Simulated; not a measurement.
# TaSe2: the cost of one run

Computed with an electronic-structure code (DFT PBE+D3(BJ), scalar-relativistic, plane waves, PAW, unless a step's input says otherwise).

2 further runs of the same task are left out: 2 that didn't finish.

## (1) Starting point

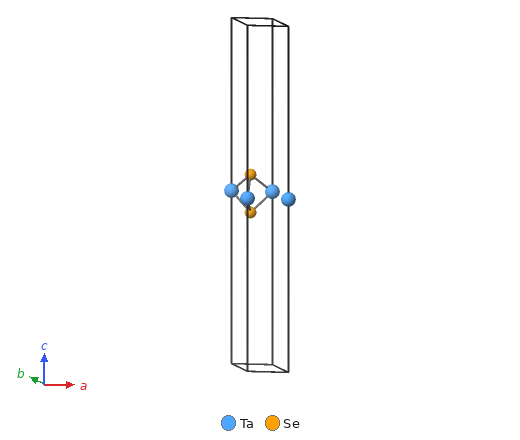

The starting structure, seen slightly off an axis (tantalum blue, selenium orange). Atoms on the faces are drawn again on the opposite ones.

As a file:

```cif
data_structure
_symmetry_space_group_name_H-M 'P-6m2'
_symmetry_Int_Tables_number 187
_cell_length_a 3.7347
_cell_length_b 3.7347
_cell_length_c 32.0000
_cell_angle_alpha 90.000
_cell_angle_beta 90.000
_cell_angle_gamma 120.000
_cell_volume 386.53
loop_
_atom_site_label
_atom_site_type_symbol
_atom_site_symmetry_multiplicity
_atom_site_Wyckoff_symbol
_atom_site_fract_x
_atom_site_fract_y
_atom_site_fract_z
_atom_site_occupancy
Ta1 Ta 1 b 0.00000 0.00000 0.50000 1
Se1 Se 2 h 0.33333 0.66667 0.55478 1
```

## (6) Plan of the scan

Atoms count from 1 in the order of the input.

The upper layer of a bilayer is slid over the lower one; relaxed at each slide: nothing; the origin of the map has Se6 above Se2; the distance between the facing planes is held at 3.56 Å.

First coordinate, slide of the upper layer along the first cell vector, from Se6 above Se2: 6 values from 0.000 to 0.833, periodic. Second coordinate, slide of the upper layer along the second cell vector, from Se6 above Se2: 6 values from 0.000 to 0.833, periodic.

Nothing else is relaxed. Points are written as (first, second).

The two vectors of the plane (Å): (3.437, 0.000, 0.000); (-1.718, 2.976, 0.000).

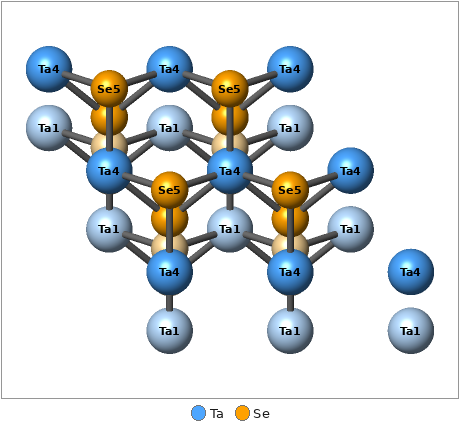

The geometry at (0/6, 0/6) of the map's two axes.

(The set-up runs are not shown.)

## (7) Grid point (0/6, 0/6) of the map's two axes

File input.yaml:

```yaml
crystal:
  lattice:
    - [3.4364947568, 0.0, 0.0]
    - [-1.7182473784, 2.9760917594, 0.0]
    - [0.0, 0.0, 24.2213693568]
  atoms:
    - { symbol: Ta, position: [0.0, 0.0, 0.2551607322] }
    - { symbol: Se, position: [0.3333333333, 0.6666666667, 0.3245351063] }
    - { symbol: Se, position: [0.3333333333, 0.6666666667, 0.1857863581] }
    - { symbol: Ta, position: [0.0, 0.0, 0.5408871325] }
    - { symbol: Se, position: [0.3333333333, 0.6666666667, 0.6102615066] }
    - { symbol: Se, position: [0.3333333333, 0.6666666667, 0.4715127584] }
basis:
  ecutwfc: 420
kpoints:
  mp_grid: { grid: [12, 12, 1] }
hamiltonian:
  xc: pbe
  dispersion: d3bj
scf:
  occupations: { method: gaussian, width: 0.1 }
output:
  forces: true
  eigenvalues: true
efield:
  axis: 3
  dipole_correction: true
  ramp_width: 0.04
```

Started as:

```console
dft run input.yaml --threads 1 --pin off --max-ram 3072MiB --backend cpu --events-out ev --progress --plain --runs-dir out
```

What time and memory should one allow on 1 thread of Intel Xeon Platinum 8259CL at 2.50GHz (Skylake/Cascade Lake), shared host?

About 17 s, with a peak of 0.58 GiB.
